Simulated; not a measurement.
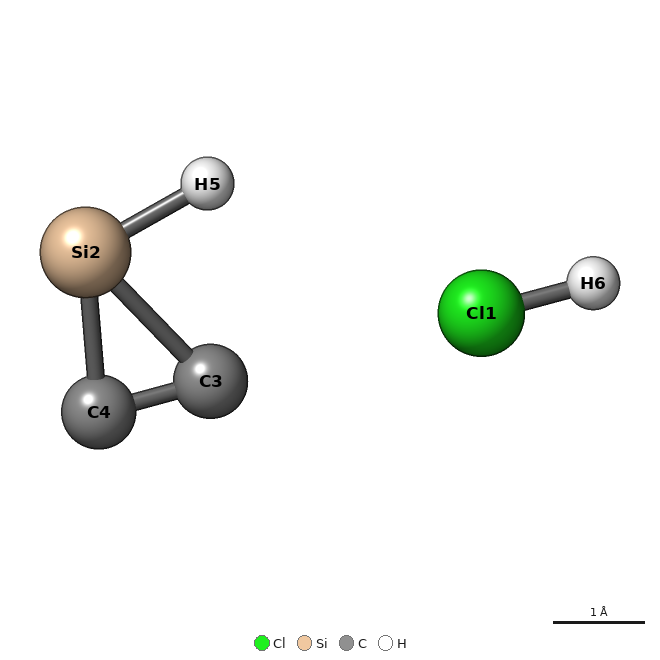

State: charge −1, singlet. The computed structure is the end point of a PBE0-D4/def2-TZVPD optimisation. No frequency run is at hand to confirm it as a minimum.

Which atoms are bonded, and how long are the bonds?

| bond | length (Å) |
| --- | --- |
| Cl1–H6 | 1.286 |
| Si2–C3 | 2.107 |
| Si2–C4 | 1.866 |
| Si2–H5 | 1.550 |
| C3–C4 | 1.288 |

Time and hardware: a run of the PBE0-D4/def2-TZVPD calculation behind this took 2.1 min (wall time) on 2 threads of Intel Xeon Platinum 8175M. Shared host; development build.
